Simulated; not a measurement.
# Rh(100) / 2 × (2 Cu(100), 2 Rh(100)) / Rh(100): do interface resistances add?, part 2 of 2

Wanted: transmission through repeats of Rh(100) / 2 × (2 Cu(100), 2 Rh(100)) / Rh(100).

unnamed code; plane-wave DFT, PBE, PAW files; ballistic transport by layer matching (Landauer), zero bias.

So far, transmission per spin nearest the Fermi level: step 2 (with 2 films) 0.584; step 3 (18 atoms, bilayers 3) 0.512.

## (4) With 4 films, bilayers 4

The stack now holds 4 films; the k-mesh follows the cell, and the energies span -0.27 to 0.27 eV.

System of this step: Rh(100) / 4 × (2 Cu(100), 2 Rh(100)) / Rh(100). The cell holds 22 atoms: 14 Rh and 8 Cu. Cell: a = 2.689 Å, b = 2.689 Å, c = 39.686 Å, α = 90.0°, β = 90.0°, γ = 90.0°. It derives from Rh and Cu. Regions: lead, 8 atoms (8 Rh); films, 14 atoms (8 Cu and 6 Rh). The structure is stacked along c, and the current runs across the ab planes.

The input, input.yaml:

```yaml
crystal:
  lattice:
    - [2.6891977995, 0.0, 0.0]
    - [0.0, 2.6891977995, 0.0]
    - [0.0, 0.0, 39.686266073]
  atoms:
    - { symbol: Rh, position: [0.0, 0.0, 0.0239572803] }
    - { symbol: Rh, position: [0.5, 0.5, 0.0718718409] }
    - { symbol: Rh, position: [0.0, 0.0, 0.1197864015] }
    - { symbol: Rh, position: [0.5, 0.5, 0.167700962] }
    - { symbol: Cu, position: [0.0, 0.0, 0.2122330018] }
    - { symbol: Cu, position: [0.5, 0.5, 0.2533825208] }
    - { symbol: Rh, position: [0.0, 0.0, 0.2979145606] }
    - { symbol: Rh, position: [0.5, 0.5, 0.3458291212] }
    - { symbol: Cu, position: [0.0, 0.0, 0.3903611609] }
    - { symbol: Cu, position: [0.5, 0.5, 0.4315106799] }
    - { symbol: Rh, position: [0.0, 0.0, 0.4760427197] }
    - { symbol: Rh, position: [0.5, 0.5, 0.5239572803] }
    - { symbol: Cu, position: [0.0, 0.0, 0.5684893201] }
    - { symbol: Cu, position: [0.5, 0.5, 0.6096388391] }
    - { symbol: Rh, position: [0.0, 0.0, 0.6541708788] }
    - { symbol: Rh, position: [0.5, 0.5, 0.7020854394] }
    - { symbol: Cu, position: [0.0, 0.0, 0.7466174792] }
    - { symbol: Cu, position: [0.5, 0.5, 0.7877669982] }
    - { symbol: Rh, position: [0.0, 0.0, 0.832299038] }
    - { symbol: Rh, position: [0.5, 0.5, 0.8802135985] }
    - { symbol: Rh, position: [0.0, 0.0, 0.9281281591] }
    - { symbol: Rh, position: [0.5, 0.5, 0.9760427197] }
kpoints:
  mp_grid: { grid: [14, 14, 1] }
hamiltonian:
  xc: pbe
scf:
  occupations: { method: fermi_dirac, width: 0.1 }
output:
  transmission:
    leads: [[0, 1]]
    kmesh: [28, 28]
    e_range: [-0.27, 0.27]
    de: 0.036
  write_potential: true
  write_density: true
  volumetric_format: npy
```

Run with:

```console
dft run input.yaml --threads 4 --pin off --max-ram 8192MiB --backend cpu --events-out ev --progress --plain --runs-dir out
```

Numbers of over 12 decimals in the logs are rounded to 6 here.

Log:

```text
[...]
Crystal: 22 atoms, lattice volume = 287.003 Å³
Basis set: ecut = 420 eV, 5689 PW (Γ)
Bands: 234, of which v1, the nominal top of the filled ones, is band 195 counted from 1 (194 counted from 0)
Symmetry: 16 space group operations
[...]
k-points: 36 of 196
[...]
--- Transmission ---
  basis      : 69 plane waves across, 66 finite elements along
  points     : 120, standing for a mesh of 28 x 28
[...]
filled         : 16.2 meV under the level at which it is neutral
    channels       : 2.255102e0 a spin
[...]
slowest decay  : 0.0115 /Å at (0.4286, 0.2857)
  junction   : crystal 0 to crystal 0, 0.70 to 38.48 Å
    transmission   : 5.208451e-1 a spin
[...]
resistance     : 1.4978e-3 Ω µm² beyond half of each lead's own
[key lines of the parts left out:]
SCF converged after 11 iterations
Free energy (F): -142641.415304 eV
Fermi energy:    20.398459 eV
```

Run time: 2.7 min. Hardware: 4 threads of Arm Neoverse V2, shared host; peak memory 2.5 GiB.

Numbers from this step:

| Quantity | Value |
| --- | --- |
| free energy | -142641.4153 eV |
| energy at zero smearing | -142640.9990 eV |
| Fermi energy | 20.40 eV |
| conductance of the junction | 5.21e14 S/m² |
| junction conductance per cell | 0.4864 G₀ |
| estimated errors of the junction's conductance | 0.4, 0.8, 8.7, 12.8, 2.6 % (energy step, band edges, k-mesh, leads' steps, distance from neutral) |
| area resistance that the stack adds (contact term taken off, spin by spin) | 1.498 fΩ m² |

Per spin. The transmission, zone mean by energy, zero at the Fermi level:

```csv
energy (eV),"transmission, zone mean"
-0.270,0.339
-0.234,0.339
-0.198,0.312
-0.162,0.326
-0.126,0.356
-0.090,0.418
-0.054,0.436
-0.018,0.461
0.018,0.521
0.054,0.531
0.090,0.530
0.126,0.522
0.162,0.510
0.198,0.511
0.234,0.489
0.270,0.522
```

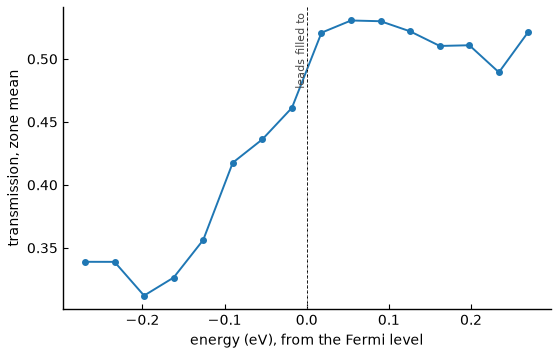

Transmission, zone mean, plotted against energy.

The conductance of the junction is 5.2e14 S/m², 3.2 % under the 5.4e14 S/m² of the last finished run, within the error estimates, leads' steps apart, of 7.8 and 8.7 %. The estimate from the leads' steps, 13 %, is larger still.

## (5) With 5 films, bilayers 5

The stack now holds 5 films; the k-mesh follows the cell, and the energies span -0.27 to 0.27 eV.

System of this step: Rh(100) / 5 × (2 Cu(100), 2 Rh(100)) / Rh(100). The cell holds 26 atoms: 16 Rh and 10 Cu. Cell: a = 2.689 Å, b = 2.689 Å, c = 46.756 Å, α = 90.0°, β = 90.0°, γ = 90.0°. It derives from Rh and Cu. Regions: lead, 8 atoms (8 Rh); films, 18 atoms (10 Cu and 8 Rh). The structure is stacked along c, and the current runs across the ab planes.

The input, input.yaml:

```yaml
crystal:
  lattice:
    - [2.6891977995, 0.0, 0.0]
    - [0.0, 2.6891977995, 0.0]
    - [0.0, 0.0, 46.7555075913]
  atoms:
    - { symbol: Rh, position: [0.0, 0.0, 0.0203350375] }
    - { symbol: Rh, position: [0.5, 0.5, 0.0610051125] }
    - { symbol: Rh, position: [0.0, 0.0, 0.1016751875] }
    - { symbol: Rh, position: [0.5, 0.5, 0.1423452625] }
    - { symbol: Cu, position: [0.0, 0.0, 0.18014424] }
    - { symbol: Cu, position: [0.5, 0.5, 0.21507212] }
    - { symbol: Rh, position: [0.0, 0.0, 0.2528710975] }
    - { symbol: Rh, position: [0.5, 0.5, 0.2935411725] }
    - { symbol: Cu, position: [0.0, 0.0, 0.33134015] }
    - { symbol: Cu, position: [0.5, 0.5, 0.36626803] }
    - { symbol: Rh, position: [0.0, 0.0, 0.4040670075] }
    - { symbol: Rh, position: [0.5, 0.5, 0.4447370825] }
    - { symbol: Cu, position: [0.0, 0.0, 0.48253606] }
    - { symbol: Cu, position: [0.5, 0.5, 0.51746394] }
    - { symbol: Rh, position: [0.0, 0.0, 0.5552629175] }
    - { symbol: Rh, position: [0.5, 0.5, 0.5959329925] }
    - { symbol: Cu, position: [0.0, 0.0, 0.63373197] }
    - { symbol: Cu, position: [0.5, 0.5, 0.66865985] }
    - { symbol: Rh, position: [0.0, 0.0, 0.7064588275] }
    - { symbol: Rh, position: [0.5, 0.5, 0.7471289025] }
    - { symbol: Cu, position: [0.0, 0.0, 0.78492788] }
    - { symbol: Cu, position: [0.5, 0.5, 0.81985576] }
    - { symbol: Rh, position: [0.0, 0.0, 0.8576547375] }
    - { symbol: Rh, position: [0.5, 0.5, 0.8983248125] }
    - { symbol: Rh, position: [0.0, 0.0, 0.9389948875] }
    - { symbol: Rh, position: [0.5, 0.5, 0.9796649625] }
kpoints:
  mp_grid: { grid: [14, 14, 1] }
hamiltonian:
  xc: pbe
scf:
  occupations: { method: fermi_dirac, width: 0.1 }
output:
  transmission:
    leads: [[0, 1]]
    kmesh: [28, 28]
    e_range: [-0.27, 0.27]
    de: 0.036
  write_potential: true
  write_density: true
  volumetric_format: npy
```

Log:

```text
[...]
Crystal: 26 atoms, lattice volume = 338.126 Å³
Basis set: ecut = 420 eV, 6697 PW (Γ)
Bands: 278, of which v1, the nominal top of the filled ones, is band 231 counted from 1 (230 counted from 0)
Symmetry: 16 space group operations
[...]
k-points: 36 of 196
[...]
--- Transmission ---
  basis      : 69 plane waves across, 79 finite elements along
  points     : 120, standing for a mesh of 28 x 28
[...]
filled         : 16.3 meV under the level at which it is neutral
    channels       : 2.255102e0 a spin
[...]
slowest decay  : 0.0115 /Å at (0.4286, 0.2857)
  junction   : crystal 0 to crystal 0, 0.70 to 45.55 Å
    transmission   : 4.743364e-1 a spin
[...]
resistance     : 1.5525e-3 Ω µm² beyond half of each lead's own
[key lines of the parts left out:]
SCF converged after 11 iterations
Free energy (F): -168697.406801 eV
Fermi energy:    20.278041 eV
```

The job ended after 3.7 min (4 threads; peak memory 3.4 GiB; 13 min of CPU time).

Numbers from this step:

- free energy: -168697.4068 eV
- energy at zero smearing: -168696.9177 eV
- Fermi energy: 20.28 eV
- step of the lead's potential: 7.6 meV
- conductance of the junction: 5.07e14 S/m²
- junction conductance per cell: 0.4729 G₀
- estimated errors of the junction's conductance: 0.6, 2, 8.5, 14.5, 1.9 % (energy step, band edges, k-mesh, leads' steps, distance from neutral)
- area resistance that the stack adds (contact term taken off, spin by spin): 1.552 fΩ m²

Per spin. Table of transmission, zone mean by energy, zero at the Fermi level:

```csv
energy (eV),"transmission, zone mean"
-0.270,0.306
-0.234,0.325
-0.198,0.296
-0.162,0.310
-0.126,0.349
-0.090,0.410
-0.054,0.448
-0.018,0.464
0.018,0.474
0.054,0.513
0.090,0.530
0.126,0.504
0.162,0.499
0.198,0.479
0.234,0.480
0.270,0.543
```

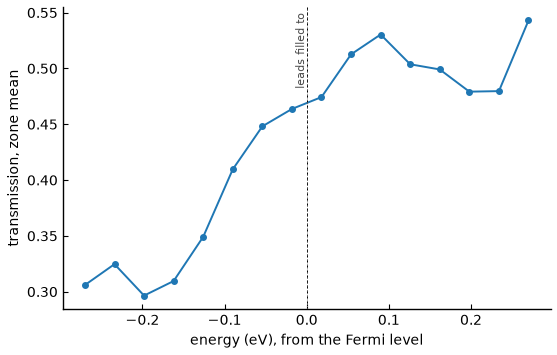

Transmission, zone mean, plotted against energy.

The conductance of the junction is 5.1e14 S/m², 2.8 % under the 5.2e14 S/m² of the last finished run, within the error estimates, leads' steps apart, of 8.7 and 8.5 %. The estimate from the leads' steps, 14 %, is larger still.

## (6) All levels side by side

Times are for 4 threads of Arm Neoverse V2, shared host. The runs compared:

```csv
no.,bilayers,"area resistance that the stack adds (contact term taken off, spin by spin) (fΩ m²)",conductance of the junction (S/m²),time,memory (GiB)
1,2,1.243,6.01e14,2.9 min,1.2
2,3,1.436,5.38e14,2.1 min,1.8
3,4,1.498,5.21e14,2.7 min,2.5
4,5,1.552,5.07e14,3.7 min,3.4
```

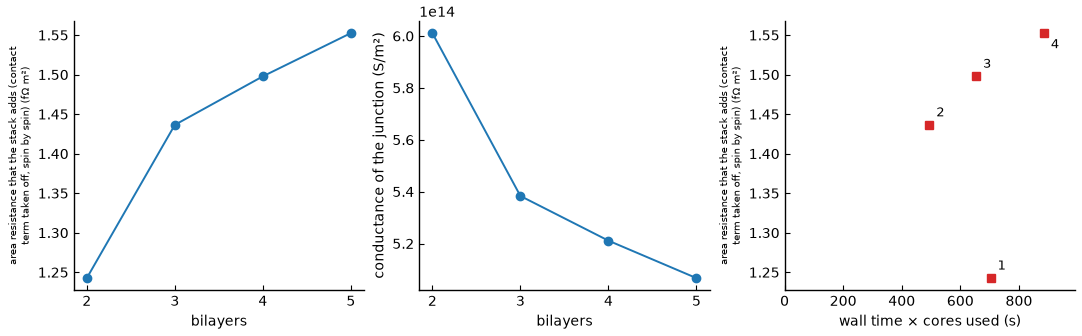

The series as plots; the last panel sets the first result against cost, with the runs numbered as in the table.

## (7) With 3 films

This step: plane-wave DFT, PBE, PAW files; ballistic transport by layer matching (Landauer), zero bias; changed: output.transmission.e_range = [-0.1, 0.1], output.transmission.de = 0.05, output.transmission.kmesh = [7, 7].

System of this step: Rh(100) / 3 × (2 Cu(100), 2 Rh(100)) / Rh(100). The cell holds 18 atoms: 12 Rh and 6 Cu. Cell: a = 2.689 Å, b = 2.689 Å, c = 32.617 Å, α = 90.0°, β = 90.0°, γ = 90.0°. It derives from Rh and Cu. Regions: lead, 8 atoms (8 Rh); films, 10 atoms (6 Cu and 4 Rh). The structure is stacked along c, and the current runs across the ab planes.

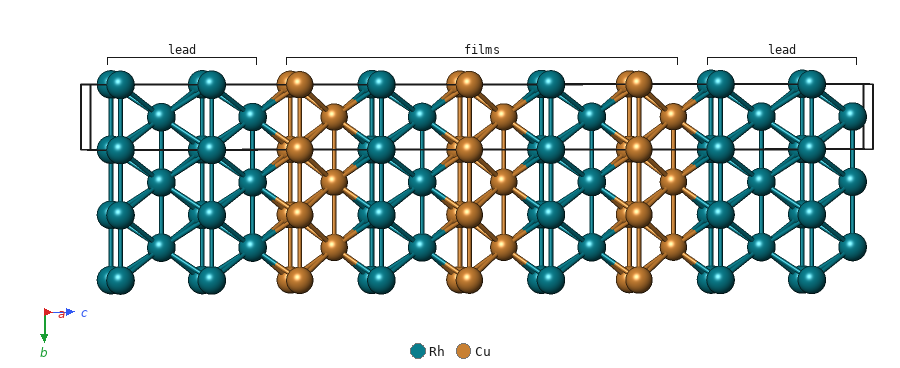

The cell of this step (rhodium blue, copper orange). 1×3×1 cells are drawn. Some periodic images of atoms are drawn too.

The input, input.yaml:

```yaml
crystal:
  lattice:
    - [2.6891977995, 0.0, 0.0]
    - [0.0, 2.6891977995, 0.0]
    - [0.0, 0.0, 32.6170245548]
  atoms:
    - { symbol: Rh, position: [0.0, 0.0, 0.0291496546] }
    - { symbol: Rh, position: [0.5, 0.5, 0.0874489638] }
    - { symbol: Rh, position: [0.0, 0.0, 0.145748273] }
    - { symbol: Rh, position: [0.5, 0.5, 0.2040475822] }
    - { symbol: Cu, position: [0.0, 0.0, 0.258231261] }
    - { symbol: Cu, position: [0.5, 0.5, 0.3082993092] }
    - { symbol: Rh, position: [0.0, 0.0, 0.3624829879] }
    - { symbol: Rh, position: [0.5, 0.5, 0.4207822971] }
    - { symbol: Cu, position: [0.0, 0.0, 0.4749659759] }
    - { symbol: Cu, position: [0.5, 0.5, 0.5250340241] }
    - { symbol: Rh, position: [0.0, 0.0, 0.5792177029] }
    - { symbol: Rh, position: [0.5, 0.5, 0.6375170121] }
    - { symbol: Cu, position: [0.0, 0.0, 0.6917006908] }
    - { symbol: Cu, position: [0.5, 0.5, 0.741768739] }
    - { symbol: Rh, position: [0.0, 0.0, 0.7959524178] }
    - { symbol: Rh, position: [0.5, 0.5, 0.854251727] }
    - { symbol: Rh, position: [0.0, 0.0, 0.9125510362] }
    - { symbol: Rh, position: [0.5, 0.5, 0.9708503454] }
kpoints:
  mp_grid: { grid: [14, 14, 1] }
hamiltonian:
  xc: pbe
scf:
  occupations: { method: fermi_dirac, width: 0.1 }
output:
  transmission: { leads: [[0, 1]], kmesh: [7, 7], e_range: [-0.1, 0.1], de: 0.05 }
  write_potential: true
  write_density: true
  volumetric_format: npy
```

Log:

```text
[...]
Crystal: 18 atoms, lattice volume = 235.879 Å³
Basis set: ecut = 420 eV, 4665 PW (Γ)
Bands: 191, of which v1, the nominal top of the filled ones, is band 159 counted from 1 (158 counted from 0)
Symmetry: 16 space group operations
[...]
k-points: 36 of 196
[...]
SCF iter   1: F=—  HF=-116585.528045 eV  |F-HF|=—  |Δ(HF+E_count)|=         —  Δρ=1.67e-2  dr2=2.28e1  ethr=1.77e-3  ⟨swp⟩=4.8  Hψ=20276  notcnv=0  defer=318
[...]
SCF iter  11: F=-116585.426250 eV  HF=-116585.426250 eV  |F-HF|=2.36e-8  |Δ(HF+E_count)|=  3.78e-10  Δρ=1.40e-6  dr2=2.23e-8  ethr=3.14e-11  ⟨swp⟩=2.0  Hψ=12689  notcnv=0
SCF 1 converged in 11 iterations: F = -116585.426250 eV  dr2 = 2.23e-8
[...]
transmission: 56 of 560 steps passed
transmission: 112 of 560 steps passed
[...]
transmission: 560 of 560 steps passed
SCF converged after 11 iterations
Free energy (F): -116585.426250 eV
[...]
Internal energy: -116584.741551 eV  (E = F + TS)
E sigma→0 (E₀):  -116585.083901 eV
Entropy (-TS):   -0.684699 eV (-38.039 meV/atom)
Fermi energy:    20.569756 eV
[...]
--- Band table (eV; the first three rows and the last of 36) ---
  k-point 0: bands = [... 155 lower, 20.1183, 20.2267, 20.2357, 20.2970, 20.4261, 20.4261, 20.5863, 20.7109, ... 28 higher]
  k-point 1: bands = [... 155 lower, 20.0347, 20.0996, 20.1234, 20.2130, 20.3516, 20.3598, 20.5622, 20.6459, ... 28 higher]
  k-point 2: bands = [... 155 lower, 19.7255, 19.8301, 19.8763, 19.9229, 20.1400, 20.1939, 20.5091, 20.5379, ... 28 higher]
  k-point 35: bands = [... 155 lower, 21.5765, 21.8030, 21.8030, 21.8047, 21.8047, 21.8475, 21.8475, 22.6773, ... 28 higher]
--- Transmission ---
  basis      : 69 plane waves across, 56 finite elements along
  points     : 10, standing for a mesh of 7 x 7
[...]
channels       : 2.040816e0 a spin
    conductance    : none, the energies end too early or step too widely for 300 K: set another output.transmission.e_range or a lower de, or, where they end at an eighth of basis.ecutwfc, a higher one
    slowest decay  : 0.0138 /Å at (0.4286, 0.2857)
  junction   : crystal 0 to crystal 0, 0.70 to 31.41 Å
    transmission   : 5.261832e-1 a spin
[...]
```

Elapsed: 31 s, on 4 threads; peak memory 1.8 GiB.

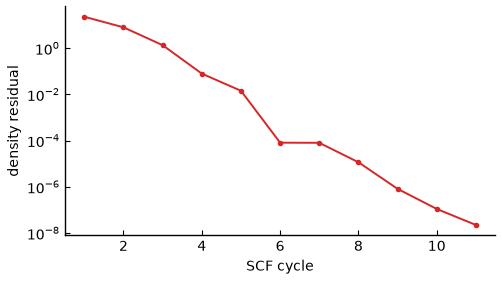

Residual by cycle in this run.

The run finished with changed settings (output.transmission.e_range = [-0.1, 0.1], output.transmission.de = 0.05 and output.transmission.kmesh = [7, 7]); it serves as a test.

## (8) What came out

```json
{"area resistance, 2 films": "1.24 fΩ m²", "area resistance, 3 films": "1.44 fΩ m²", "area resistance, 4 films": "1.50 fΩ m²", "area resistance, 5 films": "1.55 fΩ m²"}
```

In words: The stack adds 1.2 fΩ m² with 2 films and 1.6 fΩ m² with 5. From 3 films on no step exceeds the two runs' error estimates together, so further interfaces add little that these runs resolve. Atoms sit on ideal sites and aren't relaxed. The program's error estimate for the conductance, leads' steps apart, is near 8.7 %. The program's estimate of the error from the leads' steps alone runs to 27 %, although the steps are small; only longer leads would test it. Cu(100) is stretched by 5.2 % in plane to fit Rh(100), at its own atomic volume.

[Logs are printed without paths, hosts, clocks, repeated set-up lines and the standing remarks that a program may print on its own settings, such as how far it seeks lower states.]

[Hosts, paths, dates, database ids (printed as entryN), source tags and the programs' standing remarks are cut or masked in the printed files.]
